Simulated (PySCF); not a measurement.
# Spin–spin coupling calculation, with input and output: C₃H₂F₃OS (charge +1)

- system: C₃H₂F₃OS, charge +1, SMILES [O+]#CCSC(F)(F)F
- method: PBE0/6-31G* indirect spin-spin coupling, non-relativistic, gas phase (PySCF 2.14.0)

The geometry comes from this level: GFN2-xTB. Figures and captions count atoms from 1; the log counts them from 0 in places.

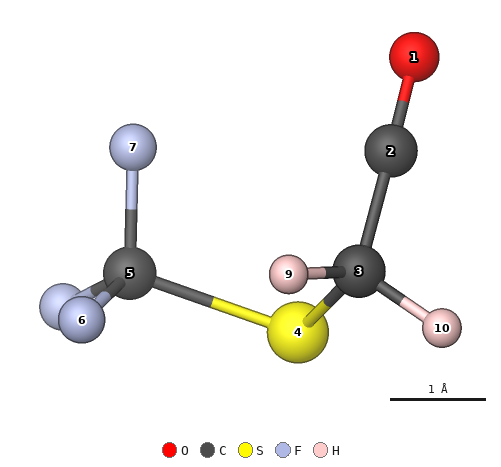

**Figure 1.** The input geometry (ball-and-stick view, seen at a tilt; atoms are numbered from 1 in the order of the input). Bond lengths as drawn: C–C 1.39 Å, C–F 1.30 to 1.33 Å, C–H 1.10 Å, C–O 1.12 Å and C–S 1.87 to 1.89 Å.

### Input
```
{"job": {"kind": "j", "xc": "PBE0", "basis": "6-31G*"}, "charge": 1, "multiplicity": 1}
O     -1.427274     1.230882     1.752659
C     -1.381589     0.499823     0.906065
C     -1.221865    -0.456772    -0.091267
S      0.394620    -1.143573     0.553335
C      1.522260     0.078904    -0.338517
F      1.283158     0.020553    -1.635386
F      1.220279     1.304922     0.077825
F      2.762073    -0.205380    -0.073341
H     -1.161711    -0.074431    -1.119219
H     -1.981069    -1.250274    -0.054683
```

The first line tells a small driver script what to run in PySCF; the rest is the geometry in Å.

Run as:
```bash
OMP_NUM_THREADS=1 python <driver script> task.json out
```

### The program's output
```
coarse grid: 10472 points
cycle   1  E = -887.2373379014  dE =  1.921e+00  |g| = 1.150e+00  |ddm| = 3.424e+00
cycle   2  E = -886.5101796951  dE =  7.272e-01  |g| = 2.334e+00  |ddm| = 2.130e+00
cycle   3  E = -887.4738090783  dE = -9.636e-01  |g| = 3.920e-01  |ddm| = 1.451e+00
cycle   4  E = -887.5025968919  dE = -2.879e-02  |g| = 7.798e-02  |ddm| = 3.080e-01
cycle   5  E = -887.5036578038  dE = -1.061e-03  |g| = 1.799e-02  |ddm| = 6.084e-02
cycle   6  E = -887.5037332445  dE = -7.544e-05  |g| = 5.045e-03  |ddm| = 2.376e-02
cycle   7  E = -887.5037385915  dE = -5.347e-06  |g| = 1.416e-03  |ddm| = 5.629e-03
final grid: 102136 points
cycle   8  E = -887.4696221503  dE = -7.055e-07  |g| = 1.369e-02  |ddm| = 2.079e-02
cycle   9  E = -887.4694978398  dE =  1.243e-04  |g| = 2.912e-02  |ddm| = 2.502e-02
cycle  10  E = -887.4696565610  dE = -1.587e-04  |g| = 2.776e-03  |ddm| = 1.749e-02
cycle  11  E = -887.4696580983  dE = -1.537e-06  |g| = 1.761e-04  |ddm| = 2.184e-03
cycle  12  E = -887.4696581046  dE = -6.225e-09  |g| = 7.867e-05  |ddm| = 2.628e-04
cycle  13  E = -887.4696581057  dE = -1.084e-09  |g| = 3.330e-05  |ddm| = 8.248e-05
cycle  14  E = -887.4696581059  dE = -2.033e-10  |g| = 5.617e-06  |ddm| = 2.836e-05
```

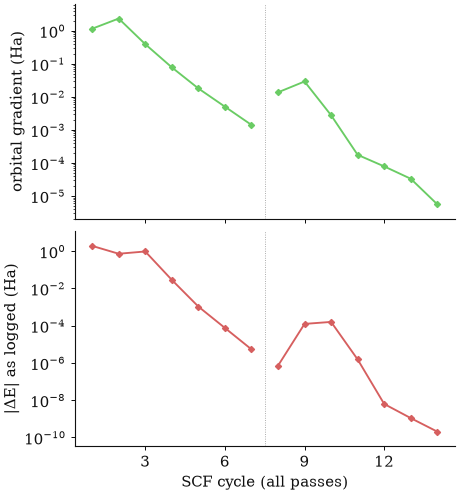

**Figure 2.** Convergence of the self-consistent field: orbital gradient and size of the energy change against the SCF cycle. The dotted line marks the change from a coarse to the final integration grid. The first 7 cycles use a coarse grid, the final grid takes over at cycle 8, and the field converges after 14 cycles in all.

```
converged SCF energy = -887.4696581059

Indirect spin-spin couplings (Hz)
  i      j    bonds     total        FC       PSO       DSO        SD
  0 O    1 C    1     -9.832   -14.679     4.889    -0.042         -
  0 O    2 C    2      4.688     3.519     1.083     0.086         -
  0 O    4 C    4      0.193     0.165     0.023     0.006         -
  0 O    5 F    5     -1.340    -0.264    -1.066     0.126    -0.137
  0 O    6 F    5     -2.870    -1.467    -1.082    -0.089    -0.233
  0 O    7 F    5      0.159    -0.147     0.103     0.122     0.081
  0 O    8 H    3     -2.762    -2.766    -0.259     0.263         -
  0 O    9 H    3     -3.289    -3.313    -0.247     0.271         -
  1 C    2 C    1     75.360    77.741    -2.707     0.325         -
  1 C    3 S    2      1.143     2.218    -1.105     0.030         -
  1 C    4 C    3      0.032     0.022    -0.068     0.078         -
  1 C    5 F    4     -0.158    -0.414     0.434    -0.005    -0.174
  1 C    6 F    4      0.516     0.450    -0.054     0.397    -0.277
  1 C    7 F    4     -0.503    -0.456     0.221    -0.215    -0.053
  1 C    8 H    2     -0.230    -0.154    -0.121     0.045         -
  1 C    9 H    2     -2.558    -2.489    -0.100     0.031         -
  2 C    3 S    1     -9.768   -12.258     2.441     0.049         -
  2 C    4 C    2     -1.159    -1.162    -0.094     0.097         -
  2 C    5 F    3      5.566     6.168    -0.807     0.207    -0.001
  2 C    6 F    3      1.411     1.755    -0.506     0.146     0.016
  2 C    7 F    3      2.428     2.690     0.164    -0.337    -0.088
  2 C    8 H    1    181.801   180.630     0.099     1.072         -
  2 C    9 H    1    175.913   174.659     0.271     0.983         -
  3 S    4 C    1    -10.789    -9.346    -1.530     0.087         -
  3 S    5 F    2      5.729     5.585    -5.571     0.011     5.704
  3 S    6 F    2      2.339     3.787    -7.093     0.017     5.627
  3 S    7 F    2     15.880    19.980    -6.475     0.014     2.362
  3 S    8 H    2      2.004     1.471     0.554    -0.020         -
  3 S    9 H    2      4.054     3.381     0.686    -0.012         -
  4 C    5 F    1   -291.821  -258.999   -36.506     1.657     2.027
  4 C    6 F    1   -289.732  -262.327   -32.178     1.684     3.089
  4 C    7 F    1   -283.619  -245.471   -40.693     1.627     0.918
  4 C    8 H    3      5.155     5.017    -0.271     0.410         -
  4 C    9 H    3      7.015     7.168     0.082    -0.235         -
  5 F    6 F    2     40.638    76.085   -74.348     0.051    38.850
  5 F    7 F    2     54.532    72.133   -52.834    -0.253    35.486
  5 F    8 H    4      3.381     2.434    -1.054     2.004    -0.004
  5 F    9 H    4     -0.938    -0.155     0.063    -0.692    -0.154
  6 F    7 F    2     77.985    76.842   -37.915    -0.149    39.206
  6 F    8 H    4      0.291     0.092    -0.296     0.671    -0.175
  6 F    9 H    4     -2.228    -1.433     0.739    -1.303    -0.231
  7 F    8 H    4     -1.041     0.333     0.027    -1.264    -0.137
  7 F    9 H    4      1.292     1.922     0.764    -1.521     0.127
  8 H    9 H    2    -25.211   -24.637     1.157    -1.731         -
```

### Summary

| quantity | value |
| --- | --- |
| outcome | converged |
| total energy | −887.469658 hartree |
| HOMO | −13.46 eV |
| LUMO | −7.96 eV |
| hardware | 1 CPU thread, shared host |
| wall time | 15 s |
| peak memory | 0.73 GiB |

### Remarks

Settings chosen away from the usual ones: PBE0/6-31G*.

Hardware used: one thread of Intel Xeon Platinum 8488C. The machine was shared with other jobs.
